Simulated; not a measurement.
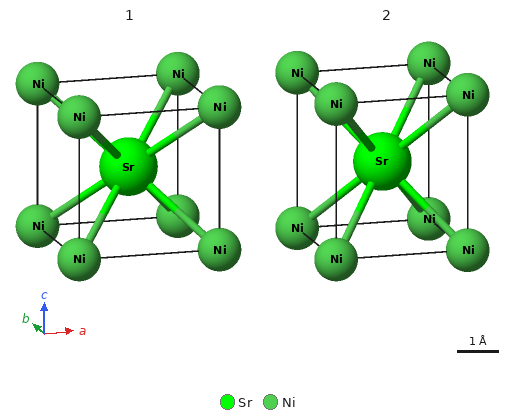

Two geometries of crystalline SrNi (a generated structure, set up in P4/mmm), drawn at one scale. One is the start of a relaxation, the other its converged end. Style: ball-and-stick. Shown: the cell of the calculation, slightly off an axis.

Computed with DFT PBE, scalar-relativistic, plane waves, PAW. Settings: plane-wave cutoff 420 eV; k-point mesh 12 × 12 × 10; occupations gaussian; smearing width 0.1 eV; collinear spin; cell and atoms relaxed; force threshold 0.005 eV/Å; at most 80 steps.

> Which of the two is the end point?

Structure 1 is the relaxed one. The atoms keep their places relative to the cell (all moves are under 0.005 Å). The drawn cell changes as follows: a = b 3.408 → 3.637 Å (+6.7 %), c 3.977 → 3.644 Å (−8.4 %); the volume changes by +4.3 %. Among the contacts that change: Sr–Sr 3.408 → 3.637 Å, Ni–Sr 3.124 → 3.152 Å. The space group (tolerance 0.01 Å) goes from P4/mmm (No. 123) to Pm-3m (No. 221). Over 5 accepted moves (7 points after the start) the energy falls by 51.4 meV per atom. All forces vanish by symmetry, so only the cell relaxes. Pressure: 1.41 GPa at the start and 0.01 GPa at the end. At 2 points the geometry stayed and the basis and grid were re-selected for the new cell (energy shift of 0.3 meV per atom at most each time). The run took about 110 core-seconds on a shared host.
